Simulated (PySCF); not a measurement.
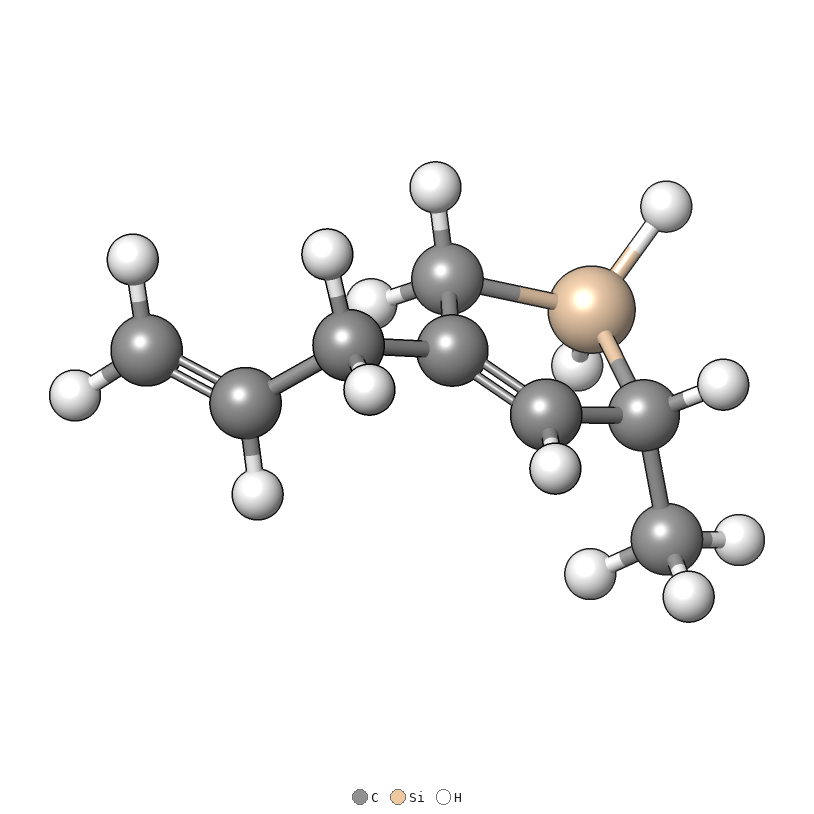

Computed geometry: GFN2-xTB optimisation. No frequency run is at hand to confirm it as a minimum. Properties computed with PBE0/pcSseg-1, gas phase (PySCF 2.14.0).

Give the HOMO energy (Kohn–Sham orbital) at this level.

Answer. −6.88 eV.

Give the HOMO–LUMO gap at this level.

Answer. 7.00 eV.

What is the dipole moment?

Answer. 0.19 D.

The geometry is semi-empirical. Around Si such bond lengths and angles can be off by a tenth of an ångström or more and by several degrees, and values that hang on the shape move with them.

Run time: the PBE0/pcSseg-1 NMR shielding run behind this (23 atoms in its input) took 1.9 min on one thread of Arm Neoverse N1, with a peak memory of 1.1 GiB. The host was shared, so the time is rough.
